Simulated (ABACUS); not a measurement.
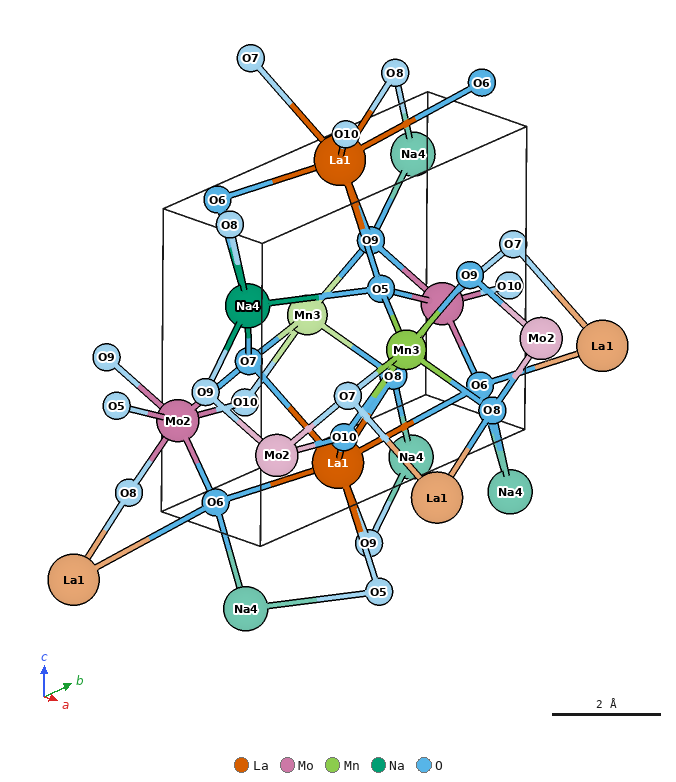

Fig. 1: The input geometry (ball-and-stick view of the cell of the calculation, seen slightly off an axis; neighbours outside the cell are drawn fainter; atoms are numbered from 1 in the order of the input). An atom can appear more than once, as a periodic image.

## Run report: NaLaMnMoO$_{6}$, band-structure run (part 1 of 2)

System: NaLaMnMoO$_{6}$ (P1, 10 atoms in the cell).
Method: Kohn-Sham DFT of a periodic cell, BP86, SG15 ONCV 1.2 PBE, spin-polarised (ABACUS 3.10.1).

The structure was built on a prototype by a generator; it need not be a known phase. It belongs to a series of runs on one base structure; here: bands on the converged density.

The input
```
INPUT_PARAMETERS
suffix              NaLaMnMoO6
calculation         nscf
basis_type          pw
pseudo_dir          ./
symmetry            -1
dft_functional      GGA_X_B88+GGA_C_P86
ecutwfc             111.0
pseudo_rcut         7
nspin               2
nbands              61
ks_solver           dav
smearing_method     fd
smearing_sigma      0.00367493
scf_thr             1e-08
scf_nmax            100
mixing_type         broyden
mixing_beta         0.4
init_chg            file
pw_diag_thr         1e-07
out_band            1
kpar                4
```

File STRU
```
ATOMIC_SPECIES
La 138.9055 La_ONCV_PBE-1.2.upf
Mo 95.9500 Mo_ONCV_PBE-1.2.upf
Mn 54.9380 Mn_ONCV_PBE-1.2.upf
Na 22.9898 Na_ONCV_PBE-1.2.upf
O 15.9990 O_ONCV_PBE-1.2.upf

LATTICE_CONSTANT
1.8897261246

LATTICE_VECTORS
5.4321317600 0.0000000000 0.0000000000
2.4333803440 4.9399469006 0.0000000000
0.1034991817 2.6661218739 5.0555909056

ATOMIC_POSITIONS
Direct

La
0.0
1
0.4107200000 0.5141200000 0.0099400000 1 1 1 mag 0

Mo
0.0
1
0.2163300000 0.9787000000 0.3333700000 1 1 1 mag 1

Mn
0.0
1
0.9214700000 0.5786600000 0.4165500000 1 1 1 mag 4

Na
0.0
1
0.6974000000 0.0597200000 0.7363800000 1 1 1 mag 0

O
0.0
6
0.5686900000 0.6137500000 0.5639100000 1 1 1 mag 0
0.4099500000 0.0511400000 0.0576400000 1 1 1 mag 0
0.3123600000 0.2107000000 0.4513500000 1 1 1 mag 0
0.0428800000 0.8604700000 0.1214000000 1 1 1 mag 0
0.0583600000 0.7664600000 0.6063300000 1 1 1 mag 0
0.8618300000 0.3662800000 0.2031300000 1 1 1 mag 0
```

File KPT
```
K_POINTS
11
Line
0.50000000 0.00000000 0.00000000 6 // X
0.00000000 0.00000000 0.00000000 6 // G
0.00000000 0.00000000 -0.50000000 1 // Y
0.50000000 0.00000000 -0.50000000 6 // L
0.00000000 0.00000000 0.00000000 6 // G
0.00000000 0.50000000 0.50000000 1 // Z
0.50000000 0.50000000 0.50000000 6 // N
0.00000000 0.00000000 0.00000000 6 // G
0.00000000 0.50000000 0.00000000 1 // M
0.50000000 0.50000000 0.00000000 6 // R
0.00000000 0.00000000 0.00000000 1 // G
```

Run as:
```bash
OMP_NUM_THREADS=1 mpirun -np 4 abacus > log
```

Output
```
ABACUS v3.10.1

               Atomic-orbital Based Ab-initio Computation at UStc

 ------------------------------------------------------------------------------------

 READING GENERAL INFORMATION
                           global_out_dir = OUT.NaLaMnMoO6/
                           global_in_card = INPUT
                               pseudo_dir = ./
                              orbital_dir =
                                    DSIZE = 4
                                    GSIZE = 1

 READING UNITCELL INFORMATION
                                    ntype = 5
                  lattice constant (Bohr) = 1.88973
              lattice constant (Angstrom) = 1

 READING ATOM TYPE 1
                               atom label = La
                      L=0, number of zeta = 1
                      L=1, number of zeta = 1
                      L=2, number of zeta = 1
             number of atom for this type = 1
               magnetization of element 1 = 0

 READING ATOM TYPE 2
                               atom label = Mo
                      L=0, number of zeta = 1
                      L=1, number of zeta = 1
                      L=2, number of zeta = 1
             number of atom for this type = 1
               magnetization of element 2 = 1

 READING ATOM TYPE 3
                               atom label = Mn
                      L=0, number of zeta = 1
                      L=1, number of zeta = 1
                      L=2, number of zeta = 1
             number of atom for this type = 1
               magnetization of element 3 = 4

 READING ATOM TYPE 4
                               atom label = Na
                      L=0, number of zeta = 1
                      L=1, number of zeta = 1
                      L=2, number of zeta = 1
             number of atom for this type = 1
               magnetization of element 4 = 0

 READING ATOM TYPE 5
                               atom label = O
                      L=0, number of zeta = 1
                      L=1, number of zeta = 1
                      L=2, number of zeta = 1
             number of atom for this type = 6
               magnetization of element 5 = 0

                        TOTAL ATOM NUMBER = 10
DIRECT COORDINATES
    atom                   x                   y                   z     mag                  vx                  vy                  vz
taud_La1            0.4107200000        0.5141200000        0.0099400000  0.0000        0.0000000000        0.0000000000        0.0000000000
taud_Mo1            0.2163300000        0.9787000000        0.3333700000  1.0000        0.0000000000        0.0000000000        0.0000000000
taud_Mn1            0.9214700000        0.5786600000        0.4165500000  4.0000        0.0000000000        0.0000000000        0.0000000000
taud_Na1            0.6974000000        0.0597200000        0.7363800000  0.0000        0.0000000000        0.0000000000        0.0000000000
taud_O1            0.5686900000        0.6137500000        0.5639100000  0.0000        0.0000000000        0.0000000000        0.0000000000
taud_O2            0.4099500000        0.0511400000        0.0576400000  0.0000        0.0000000000        0.0000000000        0.0000000000
taud_O3            0.3123600000        0.2107000000        0.4513500000  0.0000        0.0000000000        0.0000000000        0.0000000000
taud_O4            0.0428800000        0.8604700000        0.1214000000  0.0000        0.0000000000        0.0000000000        0.0000000000
taud_O5            0.0583600000        0.7664600000        0.6063300000  0.0000        0.0000000000        0.0000000000        0.0000000000
taud_O6            0.8618300000        0.3662800000        0.2031300000  0.0000        0.0000000000        0.0000000000        0.0000000000

                          Volume (Bohr^3) = 915.506
                             Volume (A^3) = 135.664

 Lattice vectors: (Cartesian coordinate: in unit of a_0)
             +5.43213                  +0                  +0
             +2.43338            +4.93995                  +0
            +0.103499            +2.66612            +5.05559
 Reciprocal vectors: (Cartesian coordinate: in unit of 2 pi/a_0)
             +0.18409          -0.0906812           +0.044053
                   -0           +0.202431           -0.106754
                   +0                  -0           +0.197801
 The esolver type has been set to : ksdft_pw

                PAO radial cut off (Bohr) = 7

 Read in pseudopotential file is La_ONCV_PBE-1.2.upf
                     pseudopotential type = NC
          exchange-correlation functional = PBE
                 nonlocal core correction = 0
                        valence electrons = 11
                                     lmax = 3
                           number of zeta = 0
                     number of projectors = 8
                           L of projector = 0
                           L of projector = 0
                           L of projector = 1
                           L of projector = 1
                           L of projector = 2
                           L of projector = 2
                           L of projector = 3
                           L of projector = 3
 XC functional updated to : GGA_X_B88+GGA_C_P86
          exchange-correlation functional = GGA_X_B88+GGA_C_P86
                PAO radial cut off (Bohr) = 7

 Read in pseudopotential file is Mo_ONCV_PBE-1.2.upf
                     pseudopotential type = NC
          exchange-correlation functional = PBE
                 nonlocal core correction = 0
                        valence electrons = 14
                                     lmax = 2
                           number of zeta = 0
                     number of projectors = 6
                           L of projector = 0
                           L of projector = 0
                           L of projector = 1
                           L of projector = 1
                           L of projector = 2
                           L of projector = 2
 XC functional updated to : GGA_X_B88+GGA_C_P86
          exchange-correlation functional = GGA_X_B88+GGA_C_P86
                PAO radial cut off (Bohr) = 7

 Read in pseudopotential file is Mn_ONCV_PBE-1.2.upf
                     pseudopotential type = NC
          exchange-correlation functional = PBE
                 nonlocal core correction = 0
                        valence electrons = 15
                                     lmax = 2
                           number of zeta = 0
                     number of projectors = 6
                           L of projector = 0
                           L of projector = 0
                           L of projector = 1
                           L of projector = 1
                           L of projector = 2
                           L of projector = 2
 XC functional updated to : GGA_X_B88+GGA_C_P86
          exchange-correlation functional = GGA_X_B88+GGA_C_P86
                PAO radial cut off (Bohr) = 7

 Read in pseudopotential file is Na_ONCV_PBE-1.2.upf
                     pseudopotential type = NC
          exchange-correlation functional = PBE
                 nonlocal core correction = 0
                        valence electrons = 9
                                     lmax = 1
                           number of zeta = 0
                     number of projectors = 4
                           L of projector = 0
                           L of projector = 0
                           L of projector = 1
                           L of projector = 1
 XC functional updated to : GGA_X_B88+GGA_C_P86
          exchange-correlation functional = GGA_X_B88+GGA_C_P86
                PAO radial cut off (Bohr) = 7

 Read in pseudopotential file is O_ONCV_PBE-1.2.upf
                     pseudopotential type = NC
          exchange-correlation functional = PBE
                 nonlocal core correction = 0
                        valence electrons = 6
                                     lmax = 1
                           number of zeta = 0
                     number of projectors = 4
                           L of projector = 0
                           L of projector = 0
                           L of projector = 1
                           L of projector = 1
 XC functional updated to : GGA_X_B88+GGA_C_P86
          exchange-correlation functional = GGA_X_B88+GGA_C_P86
     initial pseudo atomic orbital number = 0
 The readin total magnetization is 5

 SETUP THE ELECTRONS NUMBER
            electron number of element La = 11
      total electron number of element La = 11
            electron number of element Mo = 14
      total electron number of element Mo = 14
            electron number of element Mn = 15
      total electron number of element Mn = 15
            electron number of element Na = 9
      total electron number of element Na = 9
             electron number of element O = 6
       total electron number of element O = 36
            AUTOSET number of electrons:  = 85
                           occupied bands = 43
                                   NBANDS = 61
                                   NLOCAL = 90

%%%%%%%%%%%%%%%%%%%%%%%%%%%%%%%%%%%%%%%%%%%%%%%%%%%%%%%%%%%%%%%%%%%%%%%%%%%%%%%%%%%%%%%%%%%%%%%%%%%%%%%%%%
 Warning: the number of valence electrons in pseudopotential > 3 for La: [Xe] 5d1 6s2
 Warning: the number of valence electrons in pseudopotential > 6 for Mo: [Kr] 4d5 5s1
 Warning: the number of valence electrons in pseudopotential > 7 for Mn: [Ar] 3d5 4s2
 Warning: the number of valence electrons in pseudopotential > 1 for Na: [Ne] 3s1
 Pseudopotentials with additional electrons can yield (more) accurate outcomes, but may be less efficient.
 If you're confident that your chosen pseudopotential is appropriate, you can safely ignore this warning.
%%%%%%%%%%%%%%%%%%%%%%%%%%%%%%%%%%%%%%%%%%%%%%%%%%%%%%%%%%%%%%%%%%%%%%%%%%%%%%%%%%%%%%%%%%%%%%%%%%%%%%%%%%

 SETUP THE PLANE WAVE BASIS
 energy cutoff for charge/potential (unit:Ry) = 444
            fft grid for charge/potential = [ 72, 72, 75 ]
                        fft grid division = [ 1, 1, 1 ]
        big fft grid for charge/potential = [ 72, 72, 75 ]
                                     nbxx = 388800
                                     nrxx = 388800

 SETUP PLANE WAVES FOR CHARGE/POTENTIAL
                    number of plane waves = 144669
                         number of sticks = 3379

 PARALLEL PW FOR CHARGE/POTENTIAL
     PROC   COLUMNS(POT)             PW
        1           3379         144669
 --------------- sum -------------------
        1           3379         144669
                            number of |g| = 72334
                                  max |g| = 40.1622
                                  min |g| = 0

----------- Double Check Mixing Parameters Begin ------------
mixing_type: broyden
mixing_beta: 0.4
mixing_gg0: 1
mixing_gg0_min: 0.1
mixing_beta_mag: 1.6
mixing_gg0_mag: 0
mixing_ndim: 8
----------- Double Check Mixing Parameters End ------------

 SETUP K-POINTS
                                    nspin = 2
                                   nkstot = 46
K-POINTS DIRECT COORDINATES
 KPOINTS    DIRECT_X    DIRECT_Y    DIRECT_Z  WEIGHT
       1  0.50000000  0.00000000  0.00000000  1.0000
       2  0.41666667  0.00000000  0.00000000  1.0000
       3  0.33333333  0.00000000  0.00000000  1.0000
       4  0.25000000  0.00000000  0.00000000  1.0000
       5  0.16666667  0.00000000  0.00000000  1.0000
       6  0.08333333  0.00000000  0.00000000  1.0000
       7  0.00000000  0.00000000  0.00000000  1.0000
       8  0.00000000  0.00000000 -0.08333333  1.0000
       9  0.00000000  0.00000000 -0.16666667  1.0000
      10  0.00000000  0.00000000 -0.25000000  1.0000
      11  0.00000000  0.00000000 -0.33333333  1.0000
      12  0.00000000  0.00000000 -0.41666667  1.0000
      13  0.00000000  0.00000000 -0.50000000  1.0000
      14  0.50000000  0.00000000 -0.50000000  1.0000
      15  0.41666667  0.00000000 -0.41666667  1.0000
      16  0.33333333  0.00000000 -0.33333333  1.0000
      17  0.25000000  0.00000000 -0.25000000  1.0000
      18  0.16666667  0.00000000 -0.16666667  1.0000
      19  0.08333333  0.00000000 -0.08333333  1.0000
      20  0.00000000  0.00000000  0.00000000  1.0000
      21  0.00000000  0.08333333  0.08333333  1.0000
      22  0.00000000  0.16666667  0.16666667  1.0000
      23  0.00000000  0.25000000  0.25000000  1.0000
      24  0.00000000  0.33333333  0.33333333  1.0000
      25  0.00000000  0.41666667  0.41666667  1.0000
      26  0.00000000  0.50000000  0.50000000  1.0000
      27  0.50000000  0.50000000  0.50000000  1.0000
      28  0.41666667  0.41666667  0.41666667  1.0000
      29  0.33333333  0.33333333  0.33333333  1.0000
      30  0.25000000  0.25000000  0.25000000  1.0000
[... 16 further k points ...]

           k-point number in this process = 12
       minimum distributed K point number = 11
                             nks(nspin=2) = 24
                          nkstot(nspin=2) = 92

[... K-POINTS CARTESIAN COORDINATES: 24 rows ...]

[... K-POINTS DIRECT COORDINATES: 24 rows ...]

 SETUP PLANE WAVES FOR WAVE FUNCTIONS
     energy cutoff for wavefunc (unit:Ry) = 111
              fft grid for wave functions = [ 72, 72, 75 ]
                    number of plane waves = 19885
                         number of sticks = 897

 PARALLEL PW FOR WAVE FUNCTIONS
     PROC   COLUMNS(POT)             PW
        1            897          19885
 --------------- sum -------------------
        1            897          19885

 SETUP NONLOCAL PSEUDOPOTENTIALS IN PLANE WAVE BASIS
 La non-local projectors:
 projector 1 L=0
 projector 2 L=0
 projector 3 L=1
 projector 4 L=1
 projector 5 L=2
 projector 6 L=2
 projector 7 L=3
 projector 8 L=3
 Mo non-local projectors:
 projector 1 L=0
 projector 2 L=0
 projector 3 L=1
 projector 4 L=1
 projector 5 L=2
 projector 6 L=2
 Mn non-local projectors:
 projector 1 L=0
 projector 2 L=0
 projector 3 L=1
 projector 4 L=1
 projector 5 L=2
 projector 6 L=2
 Na non-local projectors:
 projector 1 L=0
 projector 2 L=0
 projector 3 L=1
 projector 4 L=1
 O non-local projectors:
 projector 1 L=0
 projector 2 L=0
 projector 3 L=1
 projector 4 L=1
      TOTAL NUMBER OF NONLOCAL PROJECTORS = 124

 Init Non-Local PseudoPotential table :
 Init Non-Local-Pseudopotential done.

                                     npwx = 18111

 -------------------------------------------
 NONSELF-CONSISTENT
 -------------------------------------------

                                 init_chg = file
 try to read charge from file
 Read in the charge density: OUT.NaLaMnMoO6//NaLaMnMoO6-CHARGE-DENSITY.restart

 PW ALGORITHM --------------- ION=   1  ELEC=   1--------------------------------

 k(1/92) Iter steps (avg)=21 threshold=1e-07

 k(2/92) Iter steps (avg)=20 threshold=1e-07
 k(3/92) Iter steps (avg)=19 threshold=1e-07
 k(4/92) Iter steps (avg)=21 threshold=1e-07
 k(5/92) Iter steps (avg)=20 threshold=1e-07
 k(6/92) Iter steps (avg)=21 threshold=1e-07
 k(7/92) Iter steps (avg)=21 threshold=1e-07
 k(8/92) Iter steps (avg)=20 threshold=1e-07
 k(9/92) Iter steps (avg)=21 threshold=1e-07
 k(10/92) Iter steps (avg)=22 threshold=1e-07

 k(11/92) Iter steps (avg)=20 threshold=1e-07

 k(12/92) Iter steps (avg)=21 threshold=1e-07
 k(13/92) Iter steps (avg)=21 threshold=1e-07
 k(14/92) Iter steps (avg)=20 threshold=1e-07
 k(15/92) Iter steps (avg)=20 threshold=1e-07
 k(16/92) Iter steps (avg)=20 threshold=1e-07
 k(17/92) Iter steps (avg)=21 threshold=1e-07
 k(18/92) Iter steps (avg)=21 threshold=1e-07
 k(19/92) Iter steps (avg)=20 threshold=1e-07
 k(20/92) Iter steps (avg)=21 threshold=1e-07
 k(21/92) Iter steps (avg)=20 threshold=1e-07
 k(22/92) Iter steps (avg)=21 threshold=1e-07
 k(23/92) Iter steps (avg)=21 threshold=1e-07
 k(24/92) Iter steps (avg)=20 threshold=1e-07
[... levels at 24 k points of this process ...]
```

The ABACUS run behind this (10 atoms in its input, one SCF iteration) needed 10 min of wall time on 4 MPI ranks of Intel Xeon Platinum 8259CL (Skylake/Cascade Lake). The host was shared with other jobs.
